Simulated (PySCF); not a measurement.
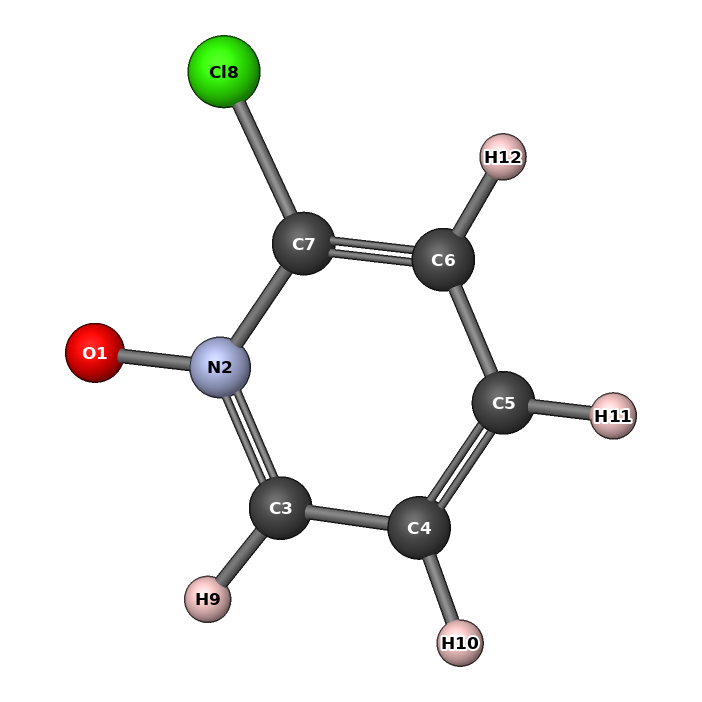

The questions are on isotropic NMR shieldings of the C atoms. The geometry was computed by an optimisation with PBE0-D3(BJ)/def2-SVP. No frequency run is at hand to confirm it as a minimum. Method: GIAO PBE0/pcSseg-1 NMR shielding, non-relativistic, IEF-PCM cyclohexane (PySCF 2.14.0).

**Which C atom is the most shielded (lowest chemical shift)?**

C5 (59.7 ppm).

**Which C atom is the least shielded (highest chemical shift)?**

C7 (31.7 ppm).

**How wide is the range of C shifts?**

28.0 ppm.

List the isotropic NMR shieldings of the C atoms.

```
atom  σ (ppm)
  C3     37.5
  C4     54.8
  C5     59.7
  C6     51.1
  C7     31.7
```

Cost: the PBE0/pcSseg-1 NMR shielding run behind this (12 atoms in its input) took 50 s on one thread (processor not recorded).
